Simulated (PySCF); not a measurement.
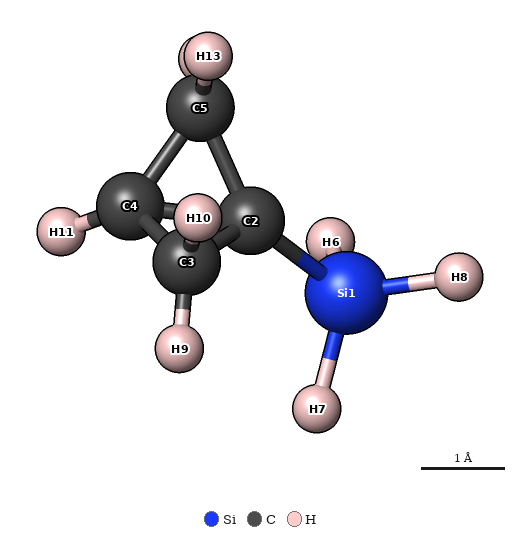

*The structure as given in the input (ball-and-stick view, seen at a tilt; atoms are numbered from 1 in the order of the input).*

Bond lengths as drawn: C–C 1.47 to 1.52 Å, C–H 1.06 to 1.10 Å, C–Si 1.89 Å and H–Si 1.44 to 1.48 Å.

# C₄H₈Si: geometry relaxation

C₄H₈Si, computed with PBE0-D3(BJ)/def2-SVP geometry optimisation, gas phase (PySCF 2.14.0).

Input file:
```
{"job": {"xc": "PBE0", "basis": "def2-SVP", "d3": "d3bj", "grid": 1, "shake": 0.01, "kind": "geom"}, "charge": 0, "multiplicity": 1}
Si     1.803650    -0.602260    -0.213340
C      0.035920    -0.065480     0.167540
C     -1.295080    -0.784390     0.036310
C     -1.041690     0.529060    -0.636760
C     -0.575640     1.250290     0.551270
H      2.531070     0.590350    -0.698880
H      1.760080    -1.618450    -1.248730
H      2.413980    -1.096020     0.999260
H     -1.303870    -1.670250    -0.547430
H     -1.933410    -0.831020     0.918610
H     -1.182470     0.817050    -1.647970
H      0.020080     2.154470     0.411300
H     -1.226810     1.309760     1.438170
```

The first line tells a small driver script what to run in PySCF; the rest is the geometry in Å.

Run as:
```bash
OMP_NUM_THREADS=1 python <driver script> task.json out
```

The program's output:
```
step   0  E = -446.14070009  max force = 0.027205
step   1  E = -446.14551296  max force = 0.010773
step   2  E = -446.14616637  max force = 0.002668
step   3  E = -446.14624198  max force = 0.001952
step   4  E = -446.14626102  max force = 0.001166
step   5  E = -446.14627581  max force = 0.001043
step   6  E = -446.14628237  max force = 0.000619
step   7  E = -446.14628534  max force = 0.000652
step   8  E = -446.14628681  max force = 0.000451
step   9  E = -446.14628705  max force = 0.000353
optimisation converged
```

Trajectory as extended XYZ (Å, eV, eV/Å), 10 frames, from step=0 to step=9:
```
13
Properties=species:S:1:pos:R:3:forces:R:3 step=0 energy=-12140.10681
Si    1.8036   -0.6023   -0.2133   -1.3990   1.0765   0.1119
C     0.0359   -0.0655    0.1675    0.4914  -0.4952  -0.0982
C    -1.2951   -0.7844    0.0363    0.6566   1.1806   0.3906
C    -1.0417    0.5291   -0.6368   -0.7613  -0.8343   0.8368
C    -0.5756    1.2503    0.5513    0.1232   0.5973   0.5527
H     2.5311    0.5904   -0.6989    0.2581   0.1943  -0.1098
H     1.7601   -1.6184   -1.2487    0.0678  -0.6413  -0.5612
H     2.4140   -1.0960    0.9993    0.5489  -0.4166   0.7265
H    -1.3039   -1.6703   -0.5474   -0.0241  -1.0398  -0.8670
H    -1.9334   -0.8310    0.9186   -0.2603   0.1065   0.2517
H    -1.1825    0.8171   -1.6480    0.1122   0.3036  -1.1142
H     0.0201    2.1545    0.4113    0.1635   0.0877  -0.1321
H    -1.2268    1.3098    1.4382    0.0231  -0.1193   0.0121
13
Properties=species:S:1:pos:R:3:forces:R:3 step=1 energy=-12140.23777
Si    1.9848   -0.7228   -0.3376   -0.0238  -0.3651   0.2191
C     0.2374   -0.5187    0.2419    0.1426   0.1461  -0.0493
C    -0.9477   -1.4380    0.2035   -0.2010  -0.5540   0.0607
C    -1.0245   -0.1112   -0.4379    0.1429   0.3753  -0.4094
C    -0.5167    0.6962    0.7011   -0.0347   0.0318  -0.0225
H     2.5825    0.5576   -0.8298   -0.1004   0.0122   0.0205
H     2.0200   -1.7512   -1.4287    0.0208   0.0782   0.0016
H     2.8103   -1.2412    0.8060    0.0490   0.0908  -0.1436
H    -0.8875   -2.3327   -0.4387    0.0248   0.2330   0.0889
H    -1.5192   -1.5954    1.1335    0.0703  -0.0403  -0.0303
H    -1.1752    0.1755   -1.4836   -0.0420  -0.0881   0.1669
H    -0.0643    1.6679    0.4848   -0.0044   0.0847  -0.0507
H    -1.0591    0.6520    1.6528   -0.0441  -0.0047   0.1480
13
Properties=species:S:1:pos:R:3:forces:R:3 step=2 energy=-12140.25555
Si    1.9804   -0.7438   -0.3228   -0.0067  -0.0973   0.0587
C     0.2374   -0.5176    0.2517    0.0385   0.0545  -0.0052
C    -0.9474   -1.4420    0.2004   -0.1372  -0.0419   0.0687
C    -1.0167   -0.1046   -0.4399    0.1355   0.0782  -0.0614
C    -0.5188    0.7050    0.7029   -0.0515  -0.0662   0.0270
H     2.5361    0.5501   -0.8226   -0.0098   0.0347  -0.0106
H     2.0181   -1.7590   -1.4222   -0.0052   0.0164  -0.0083
H     2.8500   -1.2369    0.7911    0.0183   0.0270  -0.0313
H    -0.8801   -2.3196   -0.4534    0.0439   0.0337  -0.0022
H    -1.5185   -1.6134    1.1264    0.0054  -0.0065  -0.0202
H    -1.1643    0.1762   -1.4827   -0.0468  -0.0234   0.0057
H    -0.0698    1.6798    0.4809    0.0017  -0.0124  -0.0137
H    -1.0655    0.6639    1.6576    0.0141   0.0034  -0.0073
13
Properties=species:S:1:pos:R:3:forces:R:3 step=3 energy=-12140.25761
Si    1.9807   -0.7487   -0.3169   -0.0040   0.0123  -0.0188
C     0.2380   -0.5200    0.2560   -0.0214  -0.0183   0.0426
C    -0.9519   -1.4411    0.2021   -0.0502   0.0211  -0.0187
C    -1.0102   -0.1039   -0.4432    0.1004  -0.0075   0.0268
C    -0.5195    0.7022    0.7042   -0.0106   0.0103   0.0019
H     2.5176    0.5539   -0.8201    0.0009   0.0038  -0.0044
H     2.0165   -1.7571   -1.4219   -0.0047  -0.0014  -0.0038
H     2.8704   -1.2311    0.7832    0.0040   0.0048   0.0054
H    -0.8784   -2.3152   -0.4536    0.0223  -0.0236  -0.0092
H    -1.5282   -1.6121    1.1239   -0.0040   0.0027  -0.0050
H    -1.1565    0.1738   -1.4865   -0.0405  -0.0045  -0.0065
H    -0.0683    1.6761    0.4831    0.0059  -0.0022   0.0029
H    -1.0693    0.6614    1.6570    0.0019   0.0027  -0.0131
13
Properties=species:S:1:pos:R:3:forces:R:3 step=4 energy=-12140.25813
Si    1.9803   -0.7489   -0.3149   -0.0005   0.0363  -0.0358
C     0.2381   -0.5214    0.2596   -0.0209  -0.0377   0.0600
C    -0.9533   -1.4423    0.2004   -0.0057   0.0339  -0.0107
C    -1.0064   -0.1041   -0.4429    0.0507  -0.0189  -0.0119
C    -0.5196    0.7017    0.7058   -0.0008   0.0021  -0.0025
H     2.5102    0.5564   -0.8209    0.0024  -0.0058  -0.0014
H     2.0138   -1.7558   -1.4214   -0.0015  -0.0044   0.0015
H     2.8775   -1.2265    0.7810   -0.0014  -0.0009   0.0087
H    -0.8733   -2.3169   -0.4546    0.0050  -0.0062  -0.0074
H    -1.5335   -1.6141    1.1194   -0.0025   0.0011   0.0032
H    -1.1544    0.1729   -1.4863   -0.0250   0.0037  -0.0037
H    -0.0664    1.6750    0.4856    0.0039  -0.0038   0.0028
H    -1.0720    0.6620    1.6567   -0.0036   0.0007  -0.0027
13
Properties=species:S:1:pos:R:3:forces:R:3 step=5 energy=-12140.25853
Si    1.9803   -0.7462   -0.3140   -0.0002   0.0293  -0.0288
C     0.2385   -0.5241    0.2642   -0.0068  -0.0387   0.0536
C    -0.9543   -1.4436    0.1989    0.0245   0.0099  -0.0195
C    -1.0015   -0.1055   -0.4434   -0.0065  -0.0034  -0.0255
C    -0.5202    0.6993    0.7082    0.0058   0.0109  -0.0101
H     2.5037    0.5603   -0.8237    0.0002  -0.0060   0.0001
H     2.0123   -1.7538   -1.4201    0.0019  -0.0041   0.0051
H     2.8834   -1.2183    0.7796   -0.0026  -0.0028   0.0044
H    -0.8694   -2.3171   -0.4575   -0.0086   0.0008   0.0060
H    -1.5386   -1.6163    1.1151    0.0000  -0.0006   0.0027
H    -1.1521    0.1716   -1.4867   -0.0037   0.0067   0.0056
H    -0.0644    1.6719    0.4903    0.0010  -0.0004   0.0041
H    -1.0767    0.6598    1.6564   -0.0051  -0.0015   0.0024
13
Properties=species:S:1:pos:R:3:forces:R:3 step=6 energy=-12140.25871
Si    1.9804   -0.7428   -0.3140   -0.0017   0.0113  -0.0116
C     0.2387   -0.5262    0.2676    0.0081  -0.0223   0.0302
C    -0.9540   -1.4451    0.1969    0.0251   0.0004  -0.0112
C    -0.9986   -0.1064   -0.4438   -0.0318   0.0039  -0.0192
C    -0.5212    0.6971    0.7102    0.0041   0.0049  -0.0089
H     2.4995    0.5639   -0.8269   -0.0017  -0.0016  -0.0001
H     2.0127   -1.7527   -1.4180    0.0024  -0.0022   0.0040
H     2.8862   -1.2110    0.7793   -0.0003  -0.0007  -0.0004
H    -0.8667   -2.3181   -0.4601   -0.0102   0.0032   0.0053
H    -1.5407   -1.6193    1.1112   -0.0006  -0.0006   0.0015
H    -1.1503    0.1724   -1.4865    0.0102   0.0049   0.0045
H    -0.0640    1.6696    0.4951   -0.0010   0.0010   0.0028
H    -1.0811    0.6569    1.6564   -0.0026  -0.0023   0.0032
13
Properties=species:S:1:pos:R:3:forces:R:3 step=7 energy=-12140.25879
Si    1.9805   -0.7395   -0.3139   -0.0023  -0.0017   0.0008
C     0.2389   -0.5280    0.2703    0.0119  -0.0072   0.0079
C    -0.9531   -1.4468    0.1948    0.0129  -0.0027  -0.0058
C    -0.9969   -0.1073   -0.4442   -0.0335   0.0062  -0.0010
C    -0.5226    0.6948    0.7121    0.0025   0.0006  -0.0054
H     2.4951    0.5676   -0.8297   -0.0019   0.0018  -0.0006
H     2.0143   -1.7519   -1.4156    0.0014  -0.0004   0.0014
H     2.8890   -1.2039    0.7790    0.0015   0.0017  -0.0022
H    -0.8652   -2.3190   -0.4631   -0.0053   0.0009   0.0024
H    -1.5417   -1.6223    1.1077   -0.0007   0.0003  -0.0007
H    -1.1475    0.1738   -1.4864    0.0154   0.0013   0.0001
H    -0.0648    1.6676    0.4998   -0.0019   0.0013   0.0016
H    -1.0851    0.6531    1.6568    0.0000  -0.0021   0.0015
13
Properties=species:S:1:pos:R:3:forces:R:3 step=8 energy=-12140.25883
Si    1.9806   -0.7359   -0.3136   -0.0017  -0.0085   0.0075
C     0.2390   -0.5297    0.2728    0.0091   0.0038  -0.0086
C    -0.9519   -1.4489    0.1921   -0.0020  -0.0027  -0.0009
C    -0.9958   -0.1082   -0.4444   -0.0232   0.0058   0.0133
C    -0.5245    0.6920    0.7143    0.0020  -0.0030  -0.0003
H     2.4894    0.5722   -0.8324   -0.0010   0.0033  -0.0009
H     2.0166   -1.7506   -1.4130    0.0000   0.0012  -0.0009
H     2.8926   -1.1956    0.7784    0.0019   0.0034  -0.0021
H    -0.8634   -2.3200   -0.4668    0.0010  -0.0009  -0.0015
H    -1.5428   -1.6263    1.1034   -0.0002   0.0008  -0.0015
H    -1.1430    0.1756   -1.4863    0.0147  -0.0025  -0.0040
H    -0.0667    1.6655    0.5053   -0.0021   0.0008   0.0004
H    -1.0893    0.6481    1.6576    0.0016  -0.0015  -0.0003
13
Properties=species:S:1:pos:R:3:forces:R:3 step=9 energy=-12140.25884
Si    1.9807   -0.7317   -0.3128   -0.0001  -0.0081   0.0079
C     0.2390   -0.5315    0.2753    0.0021   0.0084  -0.0161
C    -0.9506   -1.4516    0.1888   -0.0123  -0.0019   0.0020
C    -0.9950   -0.1092   -0.4445   -0.0076   0.0044   0.0182
C    -0.5270    0.6885    0.7172    0.0023  -0.0044   0.0041
H     2.4823    0.5779   -0.8346    0.0002   0.0026  -0.0007
H     2.0194   -1.7482   -1.4104   -0.0010   0.0020  -0.0022
H     2.8972   -1.1856    0.7778    0.0012   0.0035  -0.0005
H    -0.8606   -2.3211   -0.4719    0.0056  -0.0015  -0.0039
H    -1.5440   -1.6316    1.0979    0.0009   0.0007  -0.0015
H    -1.1370    0.1774   -1.4862    0.0089  -0.0050  -0.0055
H    -0.0697    1.6631    0.5118   -0.0018   0.0001  -0.0004
H    -1.0940    0.6418    1.6591    0.0017  -0.0008  -0.0014
```

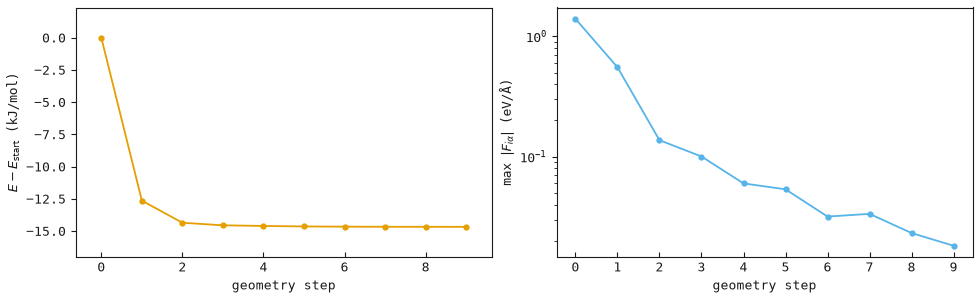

*Progress of the relaxation, step by step (steps are counted from 0).*

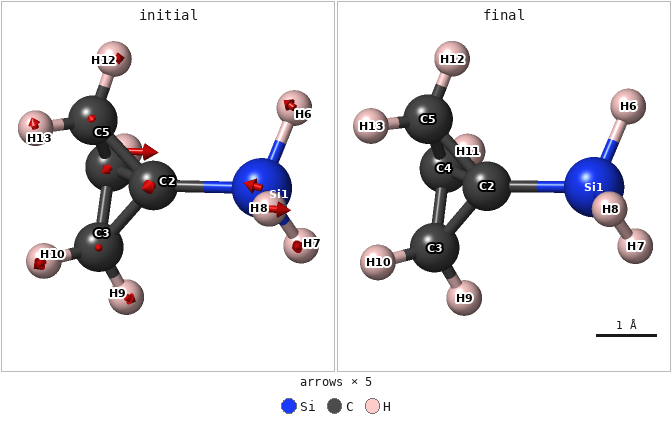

*Before (left) and after (right) the relaxation, at one scale (ball-and-stick view, seen at a tilt). The red arrows give the displacements, magnified 5 times.*

The atom that moves furthest after the best rigid fit is H11 (0.12 Å). Largest moves by element: H 0.12 Å, Si 0.07 Å, C 0.06 Å. Among the contacts that change: Si1–H8 1.445 → 1.495 Å, Si1–H7 1.451 → 1.497 Å, Si1–C2 1.886 → 1.849 Å, C3–H9 1.061 → 1.096 Å. Among the angles that change: C2–C4–H11 136.8° → 130.1°, H7–Si1–H8 111.9° → 108.2°, C2–Si1–H8 108.9° → 112.2°. Over 9 geometry steps the energy falls by 14.7 kJ/mol. The largest force component goes from 1.4 to 0.018 eV/Å. (Atoms are counted from 1 in the order of the input.)

Summary:

| quantity | value |
| --- | --- |
| outcome | converged |
| total energy | −446.146287 hartree |
| dipole moment | 0.63 D |
| point group | Cs |
| hardware | 1 CPU thread, shared host |
| wall time | 52 s |
| peak memory | 0.49 GiB |

Hardware used: one thread of Intel Xeon Platinum 8488C. The machine was shared with other jobs.
